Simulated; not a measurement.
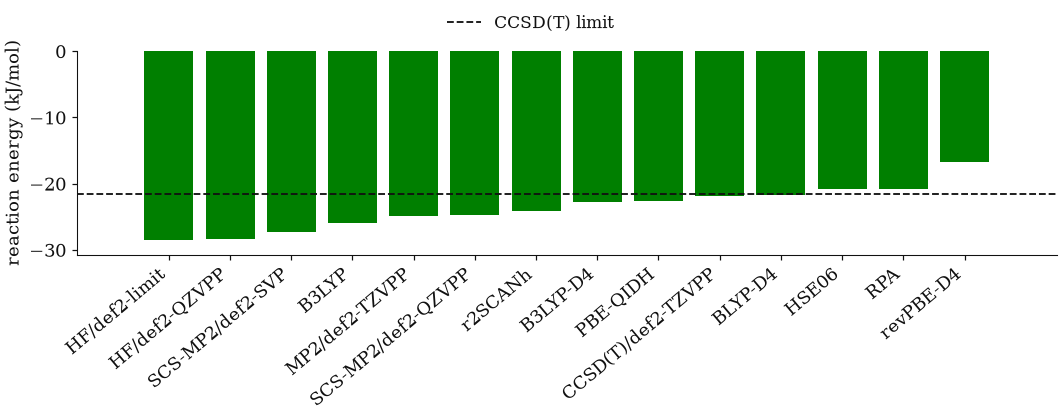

Electronic reaction energy of CH₆BClSi (CB[SiH2]Cl) + CH₃F (CF) → C₂H₆BF (CBCF) + SiH₃Cl ([SiH3]Cl) (SMILES in brackets) at several levels (functionals in def2-TZVPP unless a basis is named), isolated molecules at PBE0-D4 triple-zeta geometries, minima by their frequencies, no zero-point or thermal terms. The line is frozen-core CCSD(T) at the basis limit (MP2 extrapolated from triple and quadruple zeta, plus CCSD(T) less MP2 in a smaller set). PBE-QIDH and RPA hold a correlation term that converges slowly with the basis, so part of the distance to the limit is basis error. No dispersion term is added to B3LYP, r2SCANh, PBE-QIDH and HSE06. The distance of SCS-MP2/def2-SVP, MP2/def2-TZVPP, SCS-MP2/def2-QZVPP and CCSD(T)/def2-TZVPP to the limit includes basis error.

Question: What do zero-point energy and temperature add?

Answer: Zero-point change −5.4 kJ/mol; at 298.15 K and 1 bar the CCSD(T) limit plus thermal terms gives an enthalpy of reaction of −28.6 and a free energy of −25.2 kJ/mol (harmonic PBE0-D4 modes, ideal gas).

Question: Give the values.

Answer:
| level | kJ/mol | less CCSD(T) limit |
| --- | --- | --- |
| HF/def2-limit | −28.5 | −7.0 |
| HF/def2-QZVPP | −28.4 | −6.9 |
| SCS-MP2/def2-SVP | −27.3 | −5.8 |
| B3LYP | −26.0 | −4.5 |
| MP2/def2-TZVPP | −24.9 | −3.4 |
| SCS-MP2/def2-QZVPP | −24.7 | −3.2 |
| r2SCANh | −24.2 | −2.7 |
| B3LYP-D4 | −22.8 | −1.3 |
| PBE-QIDH | −22.7 | −1.2 |
| CCSD(T)/def2-TZVPP | −21.9 | −0.4 |
| BLYP-D4 | −21.7 | −0.2 |
| HSE06 | −20.9 | 0.6 |
| RPA | −20.8 | 0.7 |
| revPBE-D4 | −16.7 | 4.8 |
| CCSD(T) limit | −21.5 | 0.0 |

Note: one conformer of each flexible molecule.
